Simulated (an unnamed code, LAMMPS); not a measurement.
# Amorphous 29Ga2O3-71GeO2 (mol %) (86 atoms): cheaper and dearer calculations compared, part 2 of 4

One fixed geometry of amorphous 29Ga2O3-71GeO2 (mol %) (86 atoms) is solved on a ladder of settings. A setting counts as converged where the r.m.s. difference of forces stays under 1 % of the r.m.s. force.

unnamed code; Kohn-Sham DFT, PBE, PAW (set soft_2), plane waves.

The cell: 14 Ga, 17 Ge and 55 O. The quench rate of 100 K/ps far exceeds what a furnace or splat quench reaches. The network of bonds at the start is that of the classical potential that made the cell. Only the Γ point is sampled in the main run, in a cell whose shortest periodic width is 11 Å.

So far. Step 4 (K-mesh 2×2×2): Forces differ from the reference by 13 meV/Å r.m.s., 1.5 % of their size, over a tolerance of 1 %; the energy by -3.8 meV/atom and the pressure by +0.057 GPa. It took 4.7 min and 10 cycles; the reference's time can't be set against it, since the two runs asked for unlike analyses. This is the tighter run, so the reference isn't converged in this setting (nor is this run shown to be).

### Step 5. Functional HSE06

HSE06 mixes in a quarter of exact exchange at short range, which counters self-interaction, at a higher cost.

This step: Kohn-Sham DFT, HSE06, PAW (set soft_2), plane waves (unnamed code).

input.yaml reads:

```yaml
crystal:
  lattice:
    - [10.75796, 0.0, 0.0]
    - [0.0, 10.75796, 0.0]
    - [0.0, 0.0, 10.75796]
  atoms:
    [... the 86 atom lines of step 3 ...]
kpoints:
  mp_grid: { grid: [1, 1, 1] }
hamiltonian:
  xc: hse06
scf:
  occupations: { method: fermi_dirac, width: 0.025 }
output:
  forces: true
  stress: true
  populations: intrinsic
  dos:
    method: { smearing: { sigma: 0.15 } }
    de: 0.1
    projected: { site_lists: { Ga: [Ga], Ge: [Ge], O: [O] } }
  eigenvalues: true
```

Started as:

```bash
> dft run input.yaml --threads 4 --pin off --max-ram 8192MiB --backend cpu --events-out ev --progress --plain --runs-dir out
```

Numbers of over 12 decimals in the logs are rounded to 6 here.

What it wrote:

```text
Warning: output.stress: scf.convergence.dr2_threshold = 1e-7 eV (the SCF's general default) is looser than the 1.6e-9 eV advised for a printed stress (1e-10 eV for each atom of the cell: 86, of which 16 are counted). What an SCF threshold leaves in a stress goes as its square root, and in the free energy as the threshold itself, and one threshold admits the most on a small cell: [...]
Warning: output.stress: scf.exx.energy_threshold = 1e-6 eV is looser than the 1.6e-7 eV advised for a stress under a hybrid functional (1e-8 eV for each atom of the cell: 86, of which 16 are counted). Every SCF of the exchange loop can meet its threshold on dr2 while the loop round them stops early: [...]
exact exchange: scf.exx.singularity resolves to wigner_seitz, which cuts the screened interaction at the faces of the exchange supercell's Wigner-Seitz cell, so that each pair interacts once, at the shortest of its separations (the periodic images that this leaves out come, [...]
[...]
Crystal: 86 atoms, lattice volume = 1245.059 Å³
Basis set: ecut = 420 eV, 24303 PW (Γ), exchange–correlation on 144×144×144 points (8 copies of the dense FFT grid, shifted against one another)
Bands: 461, of which v1, the nominal top of the filled ones, is band 375 counted from 1 (374 counted from 0)
Symmetry: 1 space group operations
[...]
k-points: 1
[...]
SCF iter   1: F=—  HF=-157175.906957 eV  |F-HF|=—  |Δ(HF+E_count)|=         —  Δρ=3.03e-3  dr2=1.15e-1  ethr=1.77e-3  ⟨swp⟩=20.0  Hψ=2225  notcnv=1
[...]
SCF iter   5: F=—  HF=-157175.926320 eV  |F-HF|=—  |Δ(HF+E_count)|=   5.92e-4  Δρ=1.45e-4  dr2=1.72e-4  ethr=1.56e-7  ⟨swp⟩=6.0  Hψ=1046  notcnv=0  defer=5
SCF iter   6: F=-157175.926408 eV  HF=-157175.926397 eV  |F-HF|=1.06e-5  |Δ(HF+E_count)|=   7.72e-5  Δρ=5.11e-5  dr2=1.74e-5  ethr=2.30e-8  ⟨swp⟩=4.0  Hψ=1015  notcnv=0  defer=6
SCF 1 stopped early in 6 iterations: F = -157175.926408 eV  dr2 = 1.74e-5
[...]
Exchange kernel: α = 0.2500, screened, ω = 0.2079 Å⁻¹, Wigner–Seitz truncation, v(0) = 939.0010 eV·Å³, q-mesh 1×1×1, nearest image of the exchange supercell L = 10.76 Å, pair-density grid 54×54×54, without the augmentation charges, whose exchange is taken in its separable form (sized by the pseudopotential files, [...]
Frozen-core exchange: fock
SCF iter   1: F=—  HF=-157188.131283 eV  |F-HF|=—  |Δ(HF+E_count)|=         —  Δρ=1.35e-2  dr2=1.22e0  ethr=2.32e-8  ⟨swp⟩=20.0  Hψ=3026  notcnv=5
[...]
SCF iter   6: F=—  HF=-157187.988034 eV  |F-HF|=—  |Δ(HF+E_count)|=   1.60e-3  Δρ=3.53e-4  dr2=1.75e-3  ethr=2.32e-8  ⟨swp⟩=5.0  Hψ=1541  notcnv=0
SCF iter   7: F=-157187.987577 eV  HF=-157187.987629 eV  |F-HF|=5.19e-5  |Δ(HF+E_count)|=   4.05e-4  Δρ=6.87e-5  dr2=8.93e-5  ethr=2.32e-8  ⟨swp⟩=4.0  Hψ=1176  notcnv=0
SCF 2 stopped early in 7 iterations: F = -157187.987577 eV  dr2 = 8.93e-5
  Residual-converged pass: ⟨swp⟩=4.0  Hψ=1247  notcnv=0  max |occ|·‖R‖ = 5.1e-6 eV (tolerance 6.7e-6 eV)  dr2=8.90e-5  dr2_onsite=2.26e-6  max |Δocc| = 0.0e0
hybrid outer 1: dexx = +4.331e-1 eV, tail = 1.52e-3 eV
[...]
Frozen-core exchange: fock
SCF iter   1: F=—  HF=-157187.982808 eV  |F-HF|=—  |Δ(HF+E_count)|=         —  Δρ=7.66e-5  dr2=5.26e-5  ethr=1.01e-6  ⟨swp⟩=13.0  Hψ=1116  notcnv=0
[...]
SCF iter   6: F=—  HF=-157187.982851 eV  |F-HF|=—  |Δ(HF+E_count)|=   4.17e-8  Δρ=2.21e-6  dr2=6.82e-8  ethr=3.08e-11  ⟨swp⟩=7.0  Hψ=1141  notcnv=0  defer=12
SCF iter   7: F=-157187.982851 eV  HF=-157187.982851 eV  |F-HF|=3.17e-9  |Δ(HF+E_count)|=   1.62e-8  Δρ=5.49e-7  dr2=4.48e-9  ethr=8.47e-12  ⟨swp⟩=6.0  Hψ=953  notcnv=0  defer=8
SCF 3 converged in 7 iterations: F = -157187.982851 eV  dr2 = 4.48e-9
[...]
hybrid outer 2: dexx = +1.965e-5 eV, tail = 2.52e-7 eV, Δε = 3.78e-3 eV (about 6.63e-5 eV left of the loop's levels), ΔF = 6.58e-3 eV/Å (tail 5.45e-4)
[...]
Frozen-core exchange: fock
SCF iter   1: F=—  HF=-157187.982848 eV  |F-HF|=—  |Δ(HF+E_count)|=         —  Δρ=1.62e-6  dr2=2.58e-8  ethr=1.68e-10  ⟨swp⟩=20.0  Hψ=1534  notcnv=7
[...]
SCF iter   2: F=-157187.982848 eV  HF=-157187.982848 eV  |F-HF|=4.66e-10  |Δ(HF+E_count)|=   5.68e-9  Δρ=3.78e-7  dr2=2.37e-9  ethr=3.07e-12  ⟨swp⟩=4.0  Hψ=1149  notcnv=0  defer=1
SCF 4 converged in 2 iterations: F = -157187.982848 eV  dr2 = 2.37e-9
[...]
hybrid SCF converged: 3 outer / 16 inner (+6 warm-up), last move |dexx| = 9.73e-9 eV, tail = 5.20e-9 eV
Stability not checked: this state was not tested for a lower state beside it, because the functional holds exact exchange (a hybrid, or Hartree-Fock), whose exchange loop this test does not read (fock_operator; see scf.lower_state_search)
Free energy (F): -157187.982848 eV
Frozen-core exchange: fock
[...]
Internal energy: -157187.982848 eV  (E = F + TS)
E sigma→0 (E₀):  -157187.982848 eV
Fermi energy:    4.528639 eV
[...]
Σ components = -157187.982848   (vs F -157187.982848, Δ=0.00e0)
--- Forces (eV/Å), atoms counted from 1 ---
  atom   1  Ga     0.93276777    -0.08647955     0.28137470
  atom   2  Ga    -0.17079259     0.49229487     1.13212088
  atom   3  Ga     0.27005263     0.53808639     0.51309035
  atom   4  Ga     0.31155485    -0.75642555     0.27758160
[...]
atom  86  O      0.76315668     0.52711368    -0.70516012
  max |Σ_I F_I| component: 3.62e-4 eV/Å
--- Stress (GPa, compression-positive) ---
       -7.822599       0.339052      -0.513078
        0.339051      -6.973812      -1.204132
       -0.513078      -1.204132     -10.829657
  P = ⅓ Tr σ = -8.5420 GPa (-85.420 kbar)
--- Band table (eV) ---
[...]
--- intrinsic populations: 86 sites ---
  site symbol       q [e]
     0     Ga     11.8272
     1     Ga     11.8242
     2     Ga     11.8249
[...]
85      O      6.8518
  spilling = 0.000000 (of n_electrons = 750.000000)
```

The job ended after 8.4 min (4 threads of Arm Neoverse V1, shared host; peak memory 4.6 GiB; 32 min of CPU time).

The program notes that the exchange threshold is loose for the stress and the SCF threshold is loose for the stress.

Forces differ from the reference by 186 meV/Å r.m.s., 22 % of their size; the pressure by -6.4 GPa and the gap by +1.7 eV. It took 8.4 min and 22 cycles; the reference's time can't be set against it, since the two runs asked for unlike analyses.

Numbers from this run:

| Quantity | Value |
| --- | --- |
| free energy | -157187.9828 eV |
| free energy per atom | -1827.7672 eV/atom |
| SCF cycles | 22 |
| pressure | -8.542 GPa |
| r.m.s. force component | 0.8003 eV/Å |
| longest force | 3.173 eV/Å |
| Fermi energy | 4.529 eV |
| gap (highest filled to lowest empty level) | 2.691 eV |

Length of the force by element and coordination:

```
element  coordination  atoms  mean length of the force (eV/Å)  spread  least   most
     Ga           all     14                             1.10   0.439  0.498   1.99
     Ga             4      3                             1.18   0.144  0.978   1.31
     Ga             5      8                             1.24   0.472  0.517   1.99
     Ga             6      3                            0.657   0.168  0.498  0.889
     Ge           all     17                             1.26   0.437  0.497   1.85
     Ge             4     14                             1.34   0.415  0.662   1.85
     Ge             5      3                            0.893   0.339  0.497   1.33
      O           all     55                             1.31   0.622  0.293   3.17
      O             2     26                             1.04   0.450  0.293   2.09
      O             3     27                             1.53   0.640  0.411   3.17
      O             4      2                             1.82   0.760   1.06   2.58
```

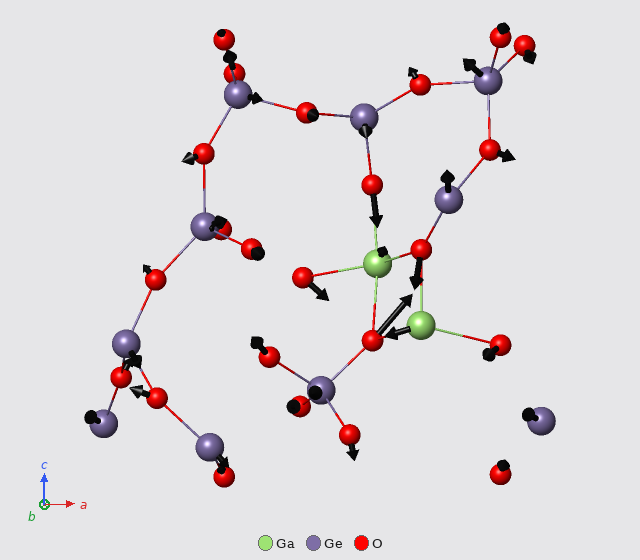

Forces as arrows; the longest in the cell is 3.17 eV/Å. Drawn is a slice 4 Å thick, seen along the normal of the ac plane. Bonds to atoms that aren't drawn are left out.

Intrinsic-atomic-orbital charges by element and coordination:

```
element  coordination  atoms  mean charge (e)  spread   least    most
     Ga           all     14             1.14  0.0289    1.09    1.18
     Ga             4      3             1.16  0.0192    1.13    1.18
     Ga             5      8             1.14  0.0219    1.10    1.18
     Ga             6      3             1.10  0.0133    1.09    1.12
     Ge           all     17             1.68  0.0253    1.64    1.72
     Ge             4     14             1.69  0.0185    1.65    1.72
     Ge             5      3             1.64  0.0059    1.64    1.65
      O           all     55           -0.810   0.043  -0.877  -0.715
      O             2     26           -0.849  0.0164  -0.877  -0.816
      O             3     27           -0.779  0.0245  -0.822  -0.729
      O             4      2           -0.731  0.0161  -0.747  -0.715
```

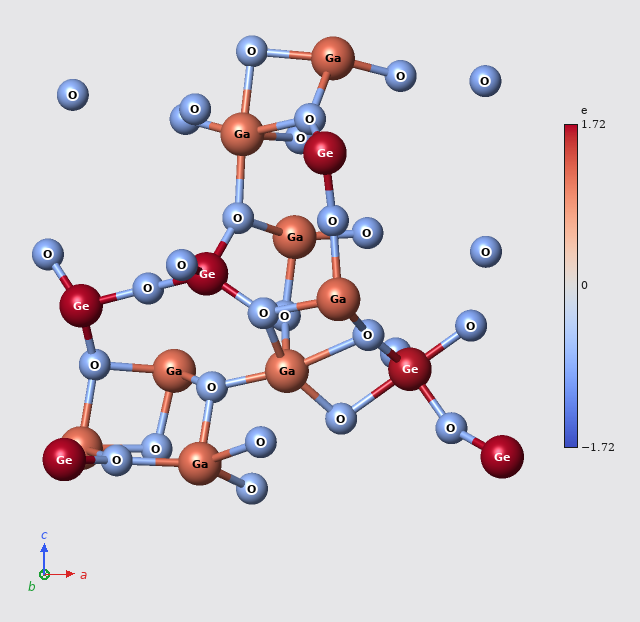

Atoms coloured by intrinsic-atomic-orbital charge. Drawn is a slice 5 Å thick, seen along the normal of the ac plane. Bonds to atoms that aren't drawn are left out.

States in the cell by windows of 1 eV, zero at the Fermi level; the larger projections on atomic orbitals stand beside the total:

```
from (eV)  to (eV)  total   O p  Ge p  Ga s
      -14      -12    0.0   0.0   0.0   0.0
      -12      -11    4.3   2.5   0.1   0.1
      -11      -10    9.7   5.7   0.4   0.3
      -10       -9    9.3   5.6   0.5   0.5
       -9       -8   16.0  10.2   1.0   2.1
       -8       -7   21.8  15.0   2.3   2.5
       -7       -6   34.1  25.0   4.4   1.3
       -6       -5   35.2  27.7   2.8   0.5
       -5       -4   47.8  41.1   2.1   0.3
       -4       -3   64.2  59.6   1.1   0.2
       -3       -2   65.2  62.6   0.5   0.1
       -2       -1   22.5  21.8   0.2   0.0
       -1        1    0.0   0.0   0.0   0.0
        1        2    2.0   0.1   0.0   0.7
        2        3    0.2   0.0   0.0   0.0
        3        4   10.9   2.3   0.9   2.9
        4        5   15.8   3.4   1.5   4.4
```

Between -26 and -14 eV lie 250 more states.

The stored curve holds about 580 of the 750 electrons; the rest, give or take the few that broadening carries across the Fermi level, lie in deeper levels below its range.

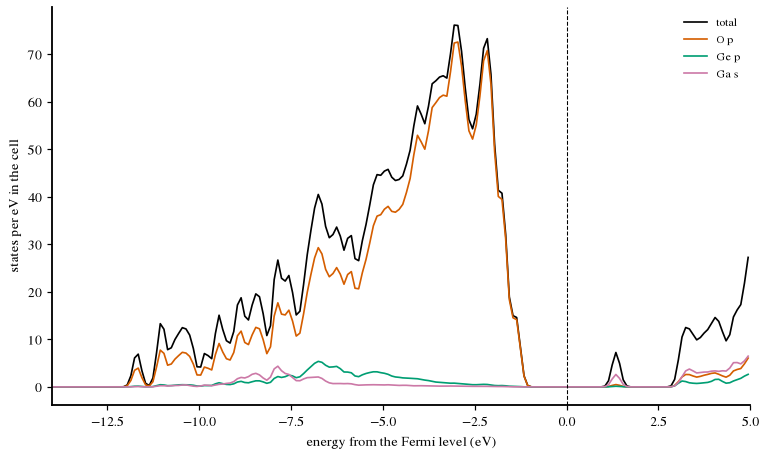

Total and projected density of states, with the broadening of the input.

The levels nearest the highest filled one (over half full), pooled over k-points and spins:

```
level less the highest filled one (eV)  occupation
                                -0.402           2
                                -0.385           2
                                -0.355           2
                                -0.260           2
                               -0.0563           2
                                     0           2
                                  2.69           0
                                  4.48           0
                                  4.63           0
                                  4.79           0
                                  5.00           0
                                  5.18           0
```

### Step 6. Dispersion D3(BJ)+ATM

Semilocal functionals miss long-range dispersion, so a term for it is added. Such a term doesn't depend on the density, so the levels stay.

This step: Kohn-Sham DFT, PBE+D3(BJ) with three-body term, PAW (set soft_2), plane waves (unnamed code).

input.yaml, as its differences from that of step 5:

```diff
@@ -10,3 +10,4 @@
 hamiltonian:
-  xc: hse06
+  xc: pbe
+  dispersion: d3bjatm
 scf:
@@ -16,3 +17,3 @@
   stress: true
-  populations: intrinsic
+  populations: true
   dos:
```

What it wrote:

```text
[...]
Crystal: 86 atoms, lattice volume = 1245.059 Å³
Basis set: ecut = 420 eV, 24303 PW (Γ), exchange–correlation on 144×144×144 points (8 copies of the dense FFT grid, shifted against one another)
Bands: 461, of which v1, the nominal top of the filled ones, is band 375 counted from 1 (374 counted from 0)
Symmetry: 1 space group operations
[...]
k-points: 1
[...]
SCF iter   1: F=—  HF=-157187.114005 eV  |F-HF|=—  |Δ(HF+E_count)|=         —  Δρ=2.89e-3  dr2=1.08e-1  ethr=1.77e-3  ⟨swp⟩=6.0  Hψ=1683  notcnv=0  defer=65
[...]
SCF iter   9: F=—  HF=-157187.114739 eV  |F-HF|=—  |Δ(HF+E_count)|=   8.51e-8  Δρ=3.22e-6  dr2=1.49e-7  ethr=1.10e-10  ⟨swp⟩=2.0  Hψ=734  notcnv=0  defer=77
SCF iter  10: F=-157187.114739 eV  HF=-157187.114739 eV  |F-HF|=3.98e-8  |Δ(HF+E_count)|=   3.71e-8  Δρ=1.46e-6  dr2=3.24e-8  ethr=1.33e-11  ⟨swp⟩=11.0  Hψ=1949  notcnv=0
SCF 1 converged in 10 iterations: F = -157187.114739 eV  dr2 = 3.24e-8
[...]
SCF converged after 10 iterations
Free energy (F): -157187.114739 eV
[...]
Internal energy: -157187.114739 eV  (E = F + TS)
E sigma→0 (E₀):  -157187.114739 eV
Fermi energy:    4.901670 eV
[...]
Σ components = -157187.114739   (vs F -157187.114739, Δ=0.00e0)
--- Forces (eV/Å), atoms counted from 1 ---
  atom   1  Ga     0.86344739    -0.02364809     0.25254051
  atom   2  Ga    -0.20112028     0.34257215     1.08229498
  atom   3  Ga     0.20402796     0.37601596     0.51701552
  atom   4  Ga     0.11854823    -0.84467134     0.20100365
[...]
atom  86  O      0.91955997     0.58788509    -1.26255518
  max |Σ_I F_I| component: 1.70e-5 eV/Å
--- Stress (GPa, compression-positive) ---
       -3.006173       0.334894      -0.499389
        0.334894      -2.222029      -1.017856
       -0.499389      -1.017856      -5.555551
  P = ⅓ Tr σ = -3.5946 GPa (-35.946 kbar)
--- Band table (eV) ---
[...]
--- Löwdin populations: 86 sites ---
  site symbol       q [e]
     0     Ga     11.9188
     1     Ga     11.9036
     2     Ga     11.9227
[...]
85      O      6.7427
  spilling = 0.004302 (of n_electrons = 750.000000)
```

Run time: 28 s. Hardware: 4 threads; peak memory 1.8 GiB; 1.8 min of CPU time.

Forces differ from the reference by 9.2 meV/Å r.m.s., 1.1 % of their size; the pressure by -1.5 GPa.

### Step 7. Cutoff 300 eV

The basis is cut, and this run measures the price in accuracy. It goes from 420 to 300 eV.

This step: Kohn-Sham DFT, PBE, PAW (set soft_2), plane waves (unnamed code).

input.yaml, the sections that differ from step 6:

```yaml
hamiltonian:
  xc: pbe
output:
  forces: true
  stress: true
  populations: intrinsic
  dos:
    method: { smearing: { sigma: 0.08 } }
    de: 0.1
    projected: { site_lists: { Ga: [Ga], Ge: [Ge], O: [O] } }
  eigenvalues: true
basis:
  ecutwfc: "300 eV"
# crystal, kpoints, scf: as in step 6
```

What it wrote:

```text
Warning: basis.ecutwfc = 300 eV is below the records' recommended 420 eV, and the density's cutoff is lower with it unless basis.ecutrho_ratio is high enough to keep the records' density cutoff: compare with a run at a higher cutoff
[...]
Crystal: 86 atoms, lattice volume = 1245.059 Å³
Basis set: ecut = 300 eV, 14771 PW (Γ), exchange–correlation on 128×128×128 points (8 copies of the dense FFT grid, shifted against one another)
Bands: 461, of which v1, the nominal top of the filled ones, is band 375 counted from 1 (374 counted from 0)
Symmetry: 1 space group operations
[...]
k-points: 1
[...]
SCF iter   1: F=—  HF=-157148.200306 eV  |F-HF|=—  |Δ(HF+E_count)|=         —  Δρ=1.71e-2  dr2=9.94e-1  ethr=1.77e-3  ⟨swp⟩=6.0  Hψ=1672  notcnv=0  defer=77
[...]
SCF iter   9: F=-157148.056485 eV  HF=-157148.056485 eV  |F-HF|=3.67e-9  |Δ(HF+E_count)|=   3.12e-7  Δρ=2.38e-6  dr2=7.15e-8  ethr=1.33e-11  ⟨swp⟩=12.0  Hψ=2055  notcnv=0
SCF 1 converged in 9 iterations: F = -157148.056485 eV  dr2 = 7.15e-8
[...]
SCF converged after 9 iterations
Free energy (F): -157148.056485 eV
[...]
Internal energy: -157148.056485 eV  (E = F + TS)
E sigma→0 (E₀):  -157148.056485 eV
Fermi energy:    4.878601 eV
[...]
--- Forces (eV/Å), atoms counted from 1 ---
  atom   1  Ga     0.78172167    -0.08189145     0.24352920
  atom   2  Ga    -0.18393188     0.40656445     1.03147834
  atom   3  Ga     0.19420514     0.32402738     0.48253011
  atom   4  Ga     0.12078673    -0.85802961     0.19307497
  atom   5  Ga    -1.05520540    -0.44528113    -0.12336934
  atom   6  Ga     0.45412931     0.88923694    -0.43449795
  atom   7  Ga     0.67880786     0.29852972    -0.20301216
  atom   8  Ga    -0.04510388     0.36193485    -0.11674791
  atom   9  Ga     0.52360894     0.80101100    -1.07391489
  atom  10  Ga     0.04930754     0.43981913    -0.58148614
  atom  11  Ga     0.24505954     0.52980451     0.56774033
  atom  12  Ga    -1.36051519     0.29987804    -0.45003494
  atom  13  Ga    -0.72359652     1.25675787    -0.92152115
  atom  14  Ga    -0.28820062    -0.20762406     0.34632291
[...]
atom  85  O     -1.53105388    -1.41486481     1.00122191
  atom  86  O      0.90508270     0.61711236    -1.41098122
  max |Σ_I F_I| component: 6.86e-5 eV/Å
--- Stress (GPa, compression-positive) ---
       -1.124217       0.423128      -0.581642
        0.423128      -0.279190      -1.069471
       -0.581642      -1.069471      -3.623432
  P = ⅓ Tr σ = -1.6756 GPa (-16.756 kbar)
--- Band table (eV) ---
[...]
--- intrinsic populations: 86 sites ---
  site symbol       q [e]
     0     Ga     11.9189
     1     Ga     11.9074
     2     Ga     11.9222
[...]
85      O      6.8079
  spilling = 0.000000 (of n_electrons = 750.000000)
```

Elapsed: 17 s, on 4 threads; peak memory 1.3 GiB.

The program notes that the cutoff lies under the one recommended for these potentials.

Forces differ from the reference by 79 meV/Å r.m.s., 9.2 % of their size, far over a tolerance of 1 %; the energy by +322 meV/atom, the pressure by +0.46 GPa and the gap by -0.043 eV. The setting is coarser than the default on purpose.

[end of part 2 of 4]

[Logs are printed without paths, hosts, clocks, repeated set-up lines and the standing remarks that a program may print on its own settings, such as how far it seeks lower states.]

[Hosts, paths, dates, database ids (printed as entryN), source tags and the programs' standing remarks are cut or masked in the printed files.]
